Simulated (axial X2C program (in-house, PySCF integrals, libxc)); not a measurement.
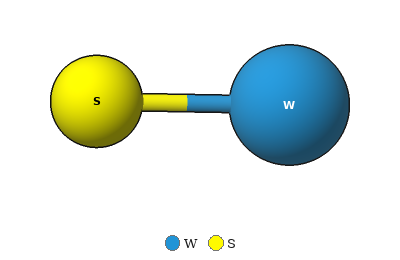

*The molecule at the reference distance of 2.050 Å.*

# Relativistic diatomic calculation for WS⁺

WS⁺, single determinant with Ω = 3/2 (not the lowest found). The distance is the PBE0 minimum at charge 1. Computed at this level: expectation values, HF and Kohn-Sham, two-component X2C with atomic mean-field Coulomb and Gaunt terms, W dyall-cv3z, S dyall-av3z (cores contracted) (axial X2C program (in-house, PySCF integrals, libxc)).

## The input
```
{"zs": [74, 16], "q": 1, "bas": ["dyall-cv3z", "dyall-av3z"], "r0": 2.14, "levels": ["PBE0", "HF", "B3LYP", "PBE50", "BHandHLYP"], "nst": 3}
```

The line is the task of a batch: nuclear charges, charge, bases, the levels to run, a first guess of the distance and further settings. This report covers the levels named above. The log is that of the reference distance, started from orbitals converged before.

The run was one of a batch that the task file lists, launched with:
```bash
python <driver script> task.json out
```

## Log
```
two-component X2C + atomic mean field  PBE0
basis functions 247  fitting functions 1209  grid points 5076
iter        total energy     max residual
   1     -16541.099684881     4.83e-06
   2     -16541.099684882     9.07e-06
converged
one-electron -23268.58517491  Coulomb 6789.71749115  exact exchange -87.01811143  xc functional -266.77852655  nuclear repulsion 305.63210621  atomic mean-field constant -14.06746935
```

## Expectation values by level of theory

| quantity | PBE0 | HF | B3LYP | PBE50 | BHandHLYP |
| --- | --- | --- | --- | --- | --- |
| effective field for an electron dipole moment (GV/cm) | 25.0 | 16.1 | 11.7 | 26.9 | 43.0 |
| field gradient at the first nucleus (a.u.) | −4.80 | −5.09 | −4.72 | −4.91 | −4.84 |
| field gradient at the second nucleus (a.u.) | −1.11 | −1.11 | −1.13 | −0.792 | −1.02 |
| A∥/gI, first nucleus (MHz) | 258 | −2590 | 750 | −2700 | −797 |
| A∥/gI, second nucleus (MHz) | 9.81 | 219 | 0.593 | 152 | 61.2 |

Each column comes from one determinant, in a basis with contracted cores. The levels disagree widely: the effective field runs from 11.7 to 43.0 GV/cm, A∥/gI at the first nucleus runs from −2700 to 750 MHz and A∥/gI at the second nucleus runs from 0.593 to 219 MHz. They may not all have settled in the same state, and these values aren't reliable properties of the molecule.

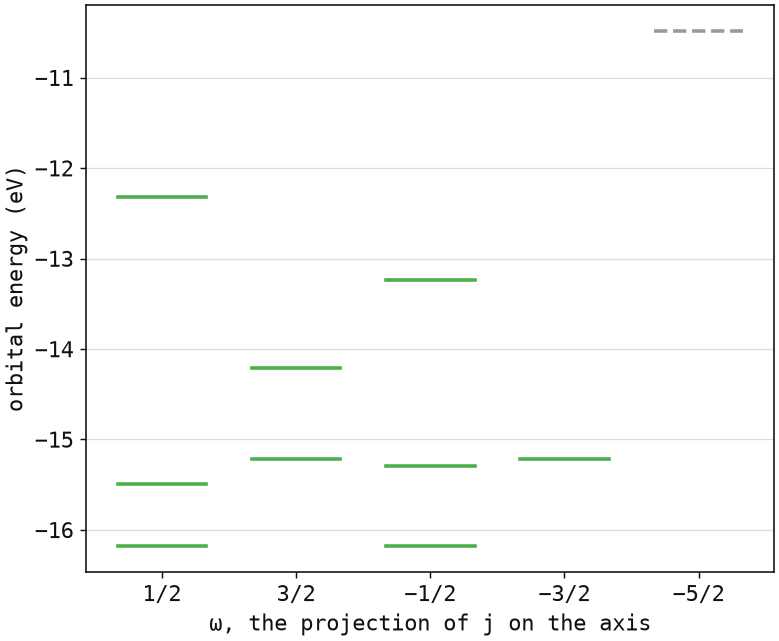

*Orbital energies (PBE0) near the frontier at 2.05 Å, filled (solid) and empty (dashed).*

The highest filled spinor (1/2; 36 % W d, 35 % W s) lies at −12.31 eV, the lowest empty one (−5/2; 97 % W d) at −10.48 eV.

## Results in brief

- outcome: converged; the levels of theory disagree widely
- hardware: 1 thread of Arm Neoverse N1, 98 GiB of memory available, shared host
- wall time: 23 s
- peak memory: 0.49 GiB
